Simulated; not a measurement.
# CaGa7: a trial structure relaxed, part 3 of 3

The task: take a trial cell of CaGa7 to zero force and stress.

DFT PBE, scalar-relativistic, plane waves, PAW.

## 4. Final relaxation

The end of the coarse run is made exact in the group found at a tolerance of 0.06 Å and reduced to its primitive cell.

The input, input.yaml:

```yaml
crystal:
  lattice:
    - [0.0, 5.3862743715, 5.3862743715]
    - [5.3862743715, 0.0, 5.3862743715]
    - [5.3862743715, 5.3862743715, 0.0]
  atoms:
    - { symbol: Ca, position: [0.25, 0.25, 0.25] }
    - { symbol: Ga, position: [0.8750525569, 0.3748423292, 0.8750525569] }
    - { symbol: Ga, position: [0.8750525569, 0.8750525569, 0.8750525569] }
    - { symbol: Ga, position: [0.3748423292, 0.8750525569, 0.8750525569] }
    - { symbol: Ga, position: [0.8750525569, 0.8750525569, 0.3748423292] }
    - { symbol: Ga, position: [0.0, 0.0, 0.0] }
    - { symbol: Ga, position: [0.5, 0.5, 0.5] }
    - { symbol: Ga, position: [0.75, 0.75, 0.75] }
basis:
  ecutwfc: 420
kpoints:
  mp_grid: { grid: [6, 6, 6] }
hamiltonian:
  xc: pbe
scf:
  occupations: { method: gaussian, width: 0.1 }
output:
  forces: true
  stress: true
  eigenvalues: true
  write_density: true
  write_potential: true
  elf: true
  volumetric_format: npy
relax:
  adjacent_minimum: "off"
  f_tol: 0.01
  max_steps: 80
  cell: { stress_tol: 0.05 }
```

Launch:

```bash
> dft run input.yaml --threads 1 --pin off --max-ram 2560MiB --backend cpu --events-out ev --progress --plain --runs-dir out
```

Output:

```text
Warning: RAYON_NUM_THREADS=1 ignored (pool sized by the plan → 1); use --threads N
Engine: dft, aarch64-unknown-linux-gnu
Pseudopotentials: kind: paw
Pseudopotential: Ca, paw, valence charge 10, recommended cutoff 420 eV (normal), Ca.paw
Pseudopotential: Ga, paw, valence charge 13, recommended cutoff 420 eV (normal), Ga.paw
Functional definition: PBE
  parameter kappa = 0.804
  parameter beta = 0.06672455060314922
  exchange = pbe_x(kappa = kappa, mu = beta*pi^2/3)
  correlation = pbe_c(beta = beta)
Crystal: 8 atoms, lattice volume = 312.533 Å³
Basis set: ecut = 420 eV, 6183 PW (Γ), exchange–correlation on 108×108×108 points (8 copies of the dense FFT grid, shifted against one another)
Bands: 61, of which v1, the nominal top of the filled ones, is band 51 counted from 1 (50 counted from 0)
Symmetry: 24 space group operations
Space group: F-43m (ITA 216), of the structure as read, at distance tolerance 6.8e-5 Å
k-points: 16 of 216 (time reversal used)
Non-local potential: Ca, projectors of the file, l = 0: 3, l = 1: 2, l = 2: 2
Non-local potential: Ga, projectors of the file, l = 0: 2, l = 1: 2, l = 2: 3, l = 3: 1
PAW form: soft (Blöchl's): semilocal exchange-correlation on the pseudo side does not see the compensation charge
PAW one-centre angular grid: Ca, 110 points (default); XC on 64 Gauss nodes
PAW one-centre angular grid: Ga, 590 points (default); XC on 64 Gauss nodes
Initial density: superposition of atomic densities (neutral atoms: chi_scale 0, normalization atom), corrected by the library's trained network
Initial wavefunctions: pseudopotential atomic-orbital guess
Functional: x = pbe(κ = 0.804, μ = 0.2195149727645171), c = pbe(β = 0.06672455060314922)
SCF iter   1: F=—  HF=-28292.570950 eV  |F-HF|=—  |Δ(HF+E_count)|=         —  Δρ=1.77e-3  dr2=1.04e-2  ethr=1.77e-3  ⟨swp⟩=10.2  Hψ=4122  notcnv=0
preconditioner: auto → Kerker (q_TF=auto, 2.260 Å⁻¹)  [metal: Δε(μ)=0.011 eV  Ē_g=13.722 eV  σ=0.100 eV  W_gap=0.06  n_scr=58 (ndim 8)  ℏωp=20.3 eV  f_vac=0.000  D(μ)=7.73/eV (n_scr^D=58)]
SCF iter   2: F=—  HF=-28292.573289 eV  |F-HF|=—  |Δ(HF+E_count)|=   2.34e-3  Δρ=9.27e-4  dr2=4.33e-3  ethr=1.03e-5  ⟨swp⟩=2.1  Hψ=1838  notcnv=0
SCF iter   3: F=—  HF=-28292.574101 eV  |F-HF|=—  |Δ(HF+E_count)|=   8.11e-4  Δρ=4.74e-4  dr2=9.92e-4  ethr=4.29e-6  ⟨swp⟩=2.0  Hψ=1666  notcnv=0
SCF iter   4: F=—  HF=-28292.573852 eV  |F-HF|=—  |Δ(HF+E_count)|=   2.48e-4  Δρ=1.93e-4  dr2=1.83e-4  ethr=9.82e-7  ⟨swp⟩=2.1  Hψ=1666  notcnv=0
SCF iter   5: F=—  HF=-28292.573894 eV  |F-HF|=—  |Δ(HF+E_count)|=   4.18e-5  Δρ=6.30e-5  dr2=2.47e-5  ethr=1.81e-7  ⟨swp⟩=2.0  Hψ=1106  notcnv=0
SCF iter   6: F=—  HF=-28292.573874 eV  |F-HF|=—  |Δ(HF+E_count)|=   2.03e-5  Δρ=2.63e-5  dr2=2.82e-6  ethr=2.45e-8  ⟨swp⟩=2.0  Hψ=1666  notcnv=0
SCF iter   7: F=—  HF=-28292.573875 eV  |F-HF|=—  |Δ(HF+E_count)|=   1.44e-6  Δρ=1.87e-5  dr2=9.40e-7  ethr=2.79e-9  ⟨swp⟩=2.0  Hψ=1667  notcnv=0
SCF iter   8: F=—  HF=-28292.573875 eV  |F-HF|=—  |Δ(HF+E_count)|=   3.89e-7  Δρ=5.23e-6  dr2=2.10e-7  ethr=9.31e-10  ⟨swp⟩=2.0  Hψ=1665  notcnv=0
SCF iter   9: F=-28292.573875 eV  HF=-28292.573875 eV  |F-HF|=1.29e-8  |Δ(HF+E_count)|=   1.21e-7  Δρ=2.09e-6  dr2=5.42e-8  ethr=9.90e-11  ⟨swp⟩=12.8  Hψ=6523  notcnv=0
SCF 1 converged in 9 iterations: F = -28292.573875 eV  dr2 = 5.42e-8
relax step   1: F+E_penalty+E_count = -28292.57387499 eV  Δ(F+E_penalty+E_count) = +0.000e0 eV  max|allowed force component| = 1.002e-2 eV/Å  Δτ_max = 0.0000 Å  P = +0.321 GPa  Ω = 312.533 Å³  (9 SCF iters, dr2 threshold 1.00e-7 eV, accepted)
Crystal: 8 atoms, lattice volume = 314.398 Å³
Initial density: handed on by an earlier stage of this run
Initial wavefunctions: those handed on with the density
iter 1 solved again at ethr=1.65e-7 eV; its pass at ethr=3.10e-3 eV (dr2=1.67e-4 eV) is discarded
SCF iter   1: F=—  HF=-28292.576789 eV  |F-HF|=—  |Δ(HF+E_count)|=         —  Δρ=1.87e-4  dr2=1.74e-4  ethr=1.65e-7  ⟨swp⟩=2.1  Hψ=4132  notcnv=0
preconditioner: auto → Kerker (q_TF=auto, 2.258 Å⁻¹)  [metal: Δε(μ)=0.009 eV  Ē_g=13.723 eV  σ=0.100 eV  W_gap=0.05  n_scr=58 (ndim 8)  ℏωp=20.2 eV  f_vac=0.000  D(μ)=7.70/eV (n_scr^D=58)]
SCF iter   2: F=—  HF=-28292.576760 eV  |F-HF|=—  |Δ(HF+E_count)|=   2.94e-5  Δρ=1.05e-4  dr2=7.11e-5  ethr=1.65e-7  ⟨swp⟩=1.4  Hψ=1121  notcnv=0
SCF iter   3: F=—  HF=-28292.576749 eV  |F-HF|=—  |Δ(HF+E_count)|=   1.10e-5  Δρ=4.48e-5  dr2=7.88e-6  ethr=7.04e-8  ⟨swp⟩=2.0  Hψ=1681  notcnv=0
SCF iter   4: F=—  HF=-28292.576743 eV  |F-HF|=—  |Δ(HF+E_count)|=   5.34e-6  Δρ=2.02e-5  dr2=2.63e-6  ethr=7.80e-9  ⟨swp⟩=2.0  Hψ=1721  notcnv=0
SCF iter   5: F=—  HF=-28292.576744 eV  |F-HF|=—  |Δ(HF+E_count)|=   6.83e-8  Δρ=5.35e-6  dr2=3.01e-7  ethr=2.60e-9  ⟨swp⟩=2.0  Hψ=1165  notcnv=0
SCF iter   6: F=-28292.576743 eV  HF=-28292.576744 eV  |F-HF|=1.13e-7  |Δ(HF+E_count)|=   3.46e-8  Δρ=3.62e-6  dr2=6.22e-8  ethr=2.55e-10  ⟨swp⟩=8.4  Hψ=6648  notcnv=0
SCF 2 converged in 6 iterations: F = -28292.576743 eV  dr2 = 6.22e-8
relax step   2: F+E_penalty+E_count = -28292.57674349 eV  Δ(F+E_penalty+E_count) = -2.869e-3 eV  max|allowed force component| = 2.424e-3 eV/Å  Δτ_max = 0.0007 Å  P = +0.206 GPa  Ω = 314.398 Å³  energy of the carried Pulay correction = -2.243e-4 eV  (6 SCF iters, dr2 threshold 2.57e-7 eV, accepted)
Crystal: 8 atoms, lattice volume = 318.026 Å³
iter 1 solved again at ethr=6.55e-7 eV; its pass at ethr=3.10e-3 eV (dr2=6.61e-4 eV) is discarded
SCF iter   1: F=—  HF=-28292.578471 eV  |F-HF|=—  |Δ(HF+E_count)|=         —  Δρ=3.78e-4  dr2=6.73e-4  ethr=6.55e-7  ⟨swp⟩=2.0  Hψ=4168  notcnv=0
preconditioner: auto → Kerker (q_TF=auto, 2.254 Å⁻¹)  [metal: Δε(μ)=0.020 eV  Ē_g=13.698 eV  σ=0.100 eV  W_gap=0.11  n_scr=58 (ndim 8)  ℏωp=20.1 eV  f_vac=0.000  D(μ)=7.66/eV (n_scr^D=58)]
SCF iter   2: F=—  HF=-28292.578357 eV  |F-HF|=—  |Δ(HF+E_count)|=   1.14e-4  Δρ=2.16e-4  dr2=2.78e-4  ethr=6.55e-7  ⟨swp⟩=1.1  Hψ=978  notcnv=0
SCF iter   3: F=—  HF=-28292.578312 eV  |F-HF|=—  |Δ(HF+E_count)|=   4.53e-5  Δρ=7.10e-5  dr2=2.23e-5  ethr=2.75e-7  ⟨swp⟩=3.0  Hψ=1799  notcnv=0
SCF iter   4: F=—  HF=-28292.578260 eV  |F-HF|=—  |Δ(HF+E_count)|=   5.18e-5  Δρ=4.12e-5  dr2=9.40e-6  ethr=2.20e-8  ⟨swp⟩=2.0  Hψ=1722  notcnv=0
SCF iter   5: F=—  HF=-28292.578260 eV  |F-HF|=—  |Δ(HF+E_count)|=   1.56e-7  Δρ=1.06e-5  dr2=1.16e-6  ethr=9.30e-9  ⟨swp⟩=2.0  Hψ=1164  notcnv=0
SCF iter   6: F=—  HF=-28292.578261 eV  |F-HF|=—  |Δ(HF+E_count)|=   1.11e-7  Δρ=5.38e-6  dr2=1.84e-7  ethr=1.14e-9  ⟨swp⟩=2.0  Hψ=1725  notcnv=0
SCF iter   7: F=-28292.578260 eV  HF=-28292.578260 eV  |F-HF|=1.17e-7  |Δ(HF+E_count)|=   2.83e-8  Δρ=3.87e-6  dr2=6.01e-8  ethr=1.05e-10  ⟨swp⟩=9.0  Hψ=6692  notcnv=0
SCF 3 converged in 7 iterations: F = -28292.578260 eV  dr2 = 6.01e-8
relax step   3: F+E_penalty+E_count = -28292.57826037 eV  Δ(F+E_penalty+E_count) = -1.517e-3 eV  max|allowed force component| = 2.887e-2 eV/Å  Δτ_max = 0.0027 Å  P = -0.005 GPa  Ω = 318.026 Å³  energy of the carried Pulay correction = -6.565e-4 eV  (7 SCF iters, dr2 threshold 1.06e-7 eV, accepted)
Crystal: 8 atoms, lattice volume = 317.911 Å³
iter 1 solved again at ethr=5.85e-8 eV; its pass at ethr=3.10e-3 eV (dr2=5.90e-5 eV) is discarded
SCF iter   1: F=—  HF=-28292.578618 eV  |F-HF|=—  |Δ(HF+E_count)|=         —  Δρ=1.63e-4  dr2=6.44e-5  ethr=5.85e-8  ⟨swp⟩=2.1  Hψ=3460  notcnv=0
preconditioner: auto → Kerker (q_TF=auto, 2.254 Å⁻¹)  [metal: Δε(μ)=0.022 eV  Ē_g=13.692 eV  σ=0.100 eV  W_gap=0.12  n_scr=58 (ndim 8)  ℏωp=20.1 eV  f_vac=0.000  D(μ)=7.68/eV (n_scr^D=58)]
SCF iter   2: F=—  HF=-28292.578608 eV  |F-HF|=—  |Δ(HF+E_count)|=   1.08e-5  Δρ=9.30e-5  dr2=2.27e-5  ethr=5.85e-8  ⟨swp⟩=2.0  Hψ=1010  notcnv=0
SCF iter   3: F=—  HF=-28292.578568 eV  |F-HF|=—  |Δ(HF+E_count)|=   3.95e-5  Δρ=1.51e-5  dr2=5.56e-7  ethr=2.25e-8  ⟨swp⟩=2.8  Hψ=1728  notcnv=0
SCF iter   4: F=—  HF=-28292.578568 eV  |F-HF|=—  |Δ(HF+E_count)|=   2.05e-7  Δρ=4.86e-6  dr2=6.11e-8  ethr=5.16e-11  ⟨swp⟩=10.1  Hψ=8052  notcnv=0
SCF iter   5: F=-28292.578568 eV  HF=-28292.578568 eV  |F-HF|=6.52e-9  |Δ(HF+E_count)|=   1.31e-8  Δρ=1.79e-6  dr2=1.21e-8  ethr=5.16e-11  ⟨swp⟩=7.9  Hψ=5870  notcnv=0
SCF 4 converged in 5 iterations: F = -28292.578568 eV  dr2 = 1.21e-8
relax step   4: F+E_penalty+E_count = -28292.57856790 eV  Δ(F+E_penalty+E_count) = -3.075e-4 eV  max|allowed force component| = 7.036e-5 eV/Å  Δτ_max = 0.0029 Å  P = +0.001 GPa  Ω = 317.911 Å³  energy of the carried Pulay correction = -6.429e-4 eV  (5 SCF iters, dr2 threshold 5.21e-8 eV, accepted)
Initial wavefunctions: pseudopotential atomic-orbital guess (no wavefunctions were taken with the density)
iter 1 solved again at ethr=5.34e-7 eV; its pass at ethr=3.10e-3 eV (dr2=5.39e-4 eV) is discarded
SCF iter   1: F=—  HF=-28292.572378 eV  |F-HF|=—  |Δ(HF+E_count)|=         —  Δρ=2.59e-4  dr2=7.76e-6  ethr=5.34e-7  ⟨swp⟩=3.0  Hψ=6341  notcnv=0
SCF iter   2: F=—  HF=-28292.577532 eV  |F-HF|=—  |Δ(HF+E_count)|=   5.15e-3  Δρ=1.31e-4  dr2=1.36e-6  ethr=7.69e-9  ⟨swp⟩=2.0  Hψ=1732  notcnv=0
SCF iter   3: F=—  HF=-28292.579163 eV  |F-HF|=—  |Δ(HF+E_count)|=   1.63e-3  Δρ=1.86e-5  dr2=9.69e-8  ethr=1.35e-9  ⟨swp⟩=2.0  Hψ=1173  notcnv=0
SCF iter   4: F=—  HF=-28292.579195 eV  |F-HF|=—  |Δ(HF+E_count)|=   3.20e-5  Δρ=3.21e-6  dr2=3.00e-8  ethr=9.60e-11  ⟨swp⟩=2.0  Hψ=1725  notcnv=0
SCF iter   5: F=—  HF=-28292.579195 eV  |F-HF|=—  |Δ(HF+E_count)|=   1.35e-7  Δρ=1.34e-6  dr2=1.27e-8  ethr=2.97e-11  ⟨swp⟩=2.0  Hψ=1687  notcnv=0
SCF iter   6: F=—  HF=-28292.579196 eV  |F-HF|=—  |Δ(HF+E_count)|=   7.66e-8  Δρ=4.10e-7  dr2=7.15e-10  ethr=1.25e-11  ⟨swp⟩=2.0  Hψ=1166  notcnv=0
SCF iter   7: F=—  HF=-28292.579196 eV  |F-HF|=—  |Δ(HF+E_count)|=   6.27e-9  Δρ=1.96e-7  dr2=3.04e-10  ethr=1.00e-12  ⟨swp⟩=2.0  Hψ=1695  notcnv=0
SCF iter   8: F=-28292.579196 eV  HF=-28292.579196 eV  |F-HF|=1.01e-9  |Δ(HF+E_count)|=   1.07e-9  Δρ=1.47e-7  dr2=6.14e-11  ethr=1.00e-12  ⟨swp⟩=4.6  Hψ=5193  notcnv=0
SCF 5 converged in 8 iterations: F = -28292.579196 eV  dr2 = 6.14e-11
relax step   5: F+E_penalty+E_count = -28292.57919557 eV  Δ(F+E_penalty+E_count) = -6.277e-4 eV  max|allowed force component| = 7.002e-5 eV/Å  Δτ_max = 0.0000 Å  P = -0.000 GPa  Ω = 317.911 Å³  stress off target by 2.09e-4 GPa  SCF on the basis re-selected at this cell (its energy is not comparable with the rows above)  (8 SCF iters)
basis re-selected at this cell: Δ(F+E_penalty+E_count) = -6.277e-4 eV, ΔP = -0.001 GPa vs the last step (what re-selecting the basis moved, of the pressure what is left beyond the Pulay correction that the steps carried, after the strain that the cell walked since its last selection, with what the two solves' SCF thresholds leave and, on support functions, any second-order correction that the steps lacked; it is no measure of the basis error at this ecutwfc). This SCF's stress stands 2.09e-4 GPa from its target on what of the cell is left free (relax.cell.stress_tol is 5.00e-2 GPa) and its largest allowed force component is 7.00e-5 eV/Å (relax.f_tol is 1.00e-2 eV/Å): within both
SCF converged after 8 iterations
Free energy (F): -28292.579196 eV
Harris-Foulkes:  -28292.579196 eV  (|F-HF|=1.01e-9)
Internal energy: -28292.540795 eV  (E = F + TS)
E sigma→0 (E₀):  -28292.559996 eV
Entropy (-TS):   -0.038400 eV (-4.800 meV/atom)
Fermi energy:    3.295472 eV
--- Per-component energies (eV) ---
  E_band       = -1055.879293
  E_kinetic    = 1068.614072
  E_local      = -19713.462586  (includes V_loc(G=0)·N_el)
  E_nonlocal   = 3010.668571
  E_hartree    = 9015.603864
  E_xc         = -614.969497
  E_vxc        = -566.700544  (∫ρ·V_xc dr)
  E_paw        = -14746.642615  (= ΣΔE_a)
  E_vpaw       = -2886.205842  (= ΣTr[D̂ρ^β])
  E_aug_tail   = -0.000819  (compensation charges beyond the density's cutoff)
  E_ewald      = -6312.351784
  E_smearing   = -0.038400  (= −TS)
  E_closure    = -0.000000  (closes the sum)
  Σ components = -28292.579196   (vs F -28292.579196, Δ=0.00e0)
--- Forces (eV/Å), atoms counted from 1 ---
  atom   1  Ca     0.00000000    -0.00000000    -0.00000000
  atom   2  Ga     0.00007002    -0.00007002     0.00007002
  atom   3  Ga    -0.00007002    -0.00007002    -0.00007002
  atom   4  Ga    -0.00007002     0.00007002     0.00007002
  atom   5  Ga     0.00007002     0.00007002    -0.00007002
  atom   6  Ga    -0.00000000     0.00000000     0.00000000
  atom   7  Ga    -0.00000000     0.00000000    -0.00000000
  atom   8  Ga     0.00000000    -0.00000000     0.00000000
  max |Σ_I F_I| component: 7.20e-17 eV/Å
--- Stress (GPa, compression-positive) ---
       -0.000209       0.000000       0.000000
        0.000000      -0.000209       0.000000
        0.000000       0.000000      -0.000209
  P = ⅓ Tr σ = -0.0002 GPa (-0.002 kbar)
--- Band table (eV; the first three rows and the last of 16) ---
  k-point 0: bands = ["-40.4644", "-21.3841", "-21.3841", "-21.3841", "-12.3026", "-12.3026", "-12.3026", "-12.1336", "-12.1336", "-12.1336", "-12.1332", "-12.1332", "-12.0879", "-12.0879", "-12.0491", "-11.9184", "-11.9184", "-11.9184", "-11.9118", "-11.9118", "-11.9096", "-11.9096", "-11.9096", "-11.9041", "-11.9041", "-11.9041", "-11.8483", "-11.8483", "-11.8483", "-11.7235", "-11.7235", "-11.7235", "-11.6665", "-11.6665", "-11.4452", "-11.4452", "-11.3281", "-11.3281", "-11.3281", "-5.7987", "-3.8714", "-2.3745", "-2.3745", "-2.3745", "-1.8685", "0.9805", "0.9805", "0.9805", "2.9900", "3.1706", "3.1706", "3.8903", "3.8903", "3.8903", "4.9099", "4.9099", "4.9099", "5.2844", "5.2844", "5.2844", "5.3293"]
  k-point 1: bands = ["-40.4644", "-21.3841", "-21.3841", "-21.3841", "-12.3010", "-12.3010", "-12.2930", "-12.1336", "-12.1336", "-12.1336", "-12.1332", "-12.1332", "-12.0816", "-12.0816", "-12.0727", "-11.9236", "-11.9201", "-11.9201", "-11.9151", "-11.9151", "-11.9119", "-11.9119", "-11.9118", "-11.9102", "-11.9102", "-11.9096", "-11.8637", "-11.8637", "-11.8483", "-11.7144", "-11.7144", "-11.6790", "-11.6449", "-11.6449", "-11.4518", "-11.4518", "-11.3455", "-11.3310", "-11.3310", "-5.7441", "-4.1093", "-2.3905", "-2.3905", "-2.1090", "-1.8686", "0.9747", "1.0686", "1.0686", "2.9677", "3.0681", "3.0681", "3.9278", "4.0622", "4.0622", "4.3631", "4.8033", "4.8033", "5.1930", "5.1930", "5.2666", "5.4397"]
  k-point 2: bands = ["-40.4644", "-21.3841", "-21.3841", "-21.3841", "-12.2978", "-12.2978", "-12.2670", "-12.1337", "-12.1336", "-12.1336", "-12.1332", "-12.1332", "-12.1252", "-12.0643", "-12.0643", "-11.9545", "-11.9545", "-11.9335", "-11.9175", "-11.9175", "-11.9142", "-11.9142", "-11.9139", "-11.9107", "-11.9107", "-11.9096", "-11.8751", "-11.8751", "-11.8483", "-11.7070", "-11.7070", "-11.5968", "-11.5968", "-11.5922", "-11.4711", "-11.4711", "-11.3933", "-11.3367", "-11.3367", "-5.6026", "-4.5062", "-2.4214", "-2.4214", "-2.0126", "-1.4912", "0.8993", "1.2512", "1.2512", "2.8094", "3.0432", "3.0432", "3.5682", "4.0169", "4.0169", "4.6651", "4.6651", "4.6752", "5.1151", "5.1151", "5.5039", "5.5039"]
  k-point 15: bands = ["-40.4644", "-21.3841", "-21.3841", "-21.3841", "-12.2891", "-12.2890", "-12.2110", "-12.2075", "-12.1337", "-12.1336", "-12.1336", "-12.1332", "-12.1332", "-12.0262", "-12.0239", "-12.0044", "-12.0014", "-11.9490", "-11.9484", "-11.9156", "-11.9154", "-11.9123", "-11.9123", "-11.9104", "-11.9104", "-11.9084", "-11.9083", "-11.8718", "-11.8717", "-11.6463", "-11.6461", "-11.5496", "-11.5458", "-11.5291", "-11.5224", "-11.4699", "-11.4663", "-11.3560", "-11.3560", "-5.1706", "-5.1370", "-2.5762", "-2.5188", "-1.8650", "-0.3725", "-0.2964", "1.6802", "1.9358", "2.2834", "3.1549", "3.2898", "3.4353", "4.0813", "4.1920", "4.4092", "4.6626", "4.8913", "5.0585", "5.1020", "5.1982", "5.2939"]
--- Relaxed structure (4 steps of the walk, 4 accepted, 1 SCFs on fresh bases) ---
  F+E_penalty+E_count = -28292.57919557 eV   max|allowed force component| = 7.002e-5 eV/Å   (the final SCF, on the basis selected at the relaxed cell)
  cell:  # Å, volume = 317.9106 Å³
    - [-7.371034275019545e-34, 5.416993882931137, 5.416993882931137]
    - [5.416993882931137, -1.9329898974621497e-33, 5.416993882931137]
    - [5.416993882931137, 5.416993882931137, -2.2944423935091948e-33]
  atoms:
    - { symbol: Ca, position: [0.25000000000000006, 0.25000000000000006, 0.25000000000000006] }
    - { symbol: Ga, position: [0.8750040313745207, 0.37498790587643804, 0.8750040313745207] }
    - { symbol: Ga, position: [0.8750040313745207, 0.8750040313745207, 0.8750040313745207] }
    - { symbol: Ga, position: [0.37498790587643804, 0.8750040313745207, 0.8750040313745207] }
    - { symbol: Ga, position: [0.8750040313745207, 0.8750040313745207, 0.37498790587643804] }
    - { symbol: Ga, position: [-8.6836818706406e-18, -8.666069011816614e-18, -8.67864962526232e-18] }
    - { symbol: Ga, position: [0.5000000000000001, 0.5000000000000001, 0.5000000000000001] }
    - { symbol: Ga, position: [0.75, 0.75, 0.75] }
```

It took 5.5 min on 1 thread of Arm Neoverse N1, shared host; peak memory 0.61 GiB.

The steps of the relaxation:

```csv
step,energy from step 1 (eV/cell),largest force component (eV/Å),pressure (GPa),volume (Å³)
1,0.0000,0.0100,0.32,312.53
2,-0.0029,0.0024,0.21,314.40
3,-0.0044,0.0289,-0.01,318.03
4,-0.0047,0.0001,0.00,317.91
5,-0.0053,0.0001,0.00,317.91
```

Step 1 is the start. Step 5 repeats the geometry before it on a plane-wave basis chosen anew for that cell, so its energy need not be comparable with the rows above.

Lengths and angles in the start's conventional setting:

|  | before | after | change |
| --- | --- | --- | --- |
| a (Å) | 10.773 | 10.834 | +0.6 % |
| b (Å) | 10.773 | 10.834 | +0.6 % |
| c (Å) | 10.773 | 10.834 | +0.6 % |
| volume (Å³/atom) | 39.07 | 39.74 | +1.7 % |
| shortest distance (Å) | 2.331 | 2.346 | +0.6 % |
| space group (0.01 Å) | F-43m | F-43m | same |

The run keeps the 24 symmetry operations of the start, so it could not have lowered the symmetry.

Axes a, b and c in the maps are those of this run's conventional cell (a, b, c = 10.834, 10.834, 10.834 Å).

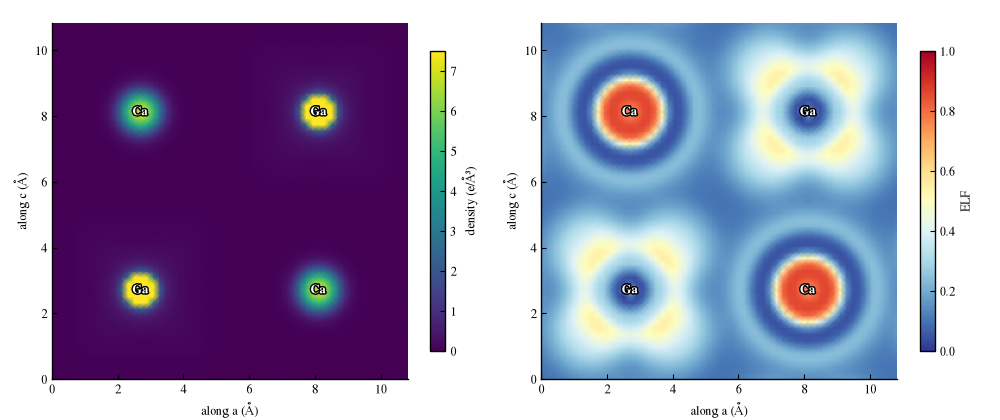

Density (left) and ELF (right) in a lattice plane of the grid's cell (edges 10.83 and 10.83 Å, at 0.250 of the third edge), which holds Ca and Ga. Only atoms in the plane are labelled; the density scale stops at 7.50 e/Å³. Both are smooth fields of the valence electrons: close to the nuclei they are not physical.

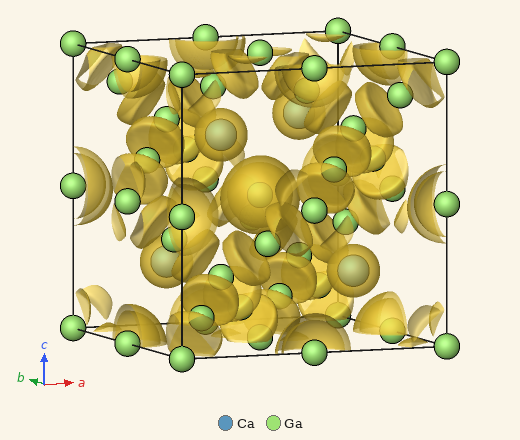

Surface of ELF = 0.44, drawn in one cell.

The highest ELF values outside the cores: 0.59 between the atoms, 1.3 Å from Ga; 0.50 beside Ga, off the lines to its neighbours, 1.4 Å from Ga.

## 5. Results

The summary covers parts 1 to 3. Changes of volume or cell count from the first structure of part 1.

| quantity | value |
| --- | --- |
| symmetry at the end (tolerance 0.05 Å) | space group F-43m (No. 216) |
| conventional cell | a = 10.834 Å, b = 10.834 Å, c = 10.834 Å, α = 90.00°, β = 90.00°, γ = 90.00° |
| volume | 39.74 Å³/atom |
| energy over the elements | +0.68 eV/atom |
| gap on the mesh | none (metal) |

**Reading.** The space group F-43m (No. 216) is kept, and the volume per atom grows by 81.7 % from the first guess. The formation energy is positive, so the separate elements lie lower. No finished test with a distortion of lower symmetry is shown, so the end may be a saddle point.
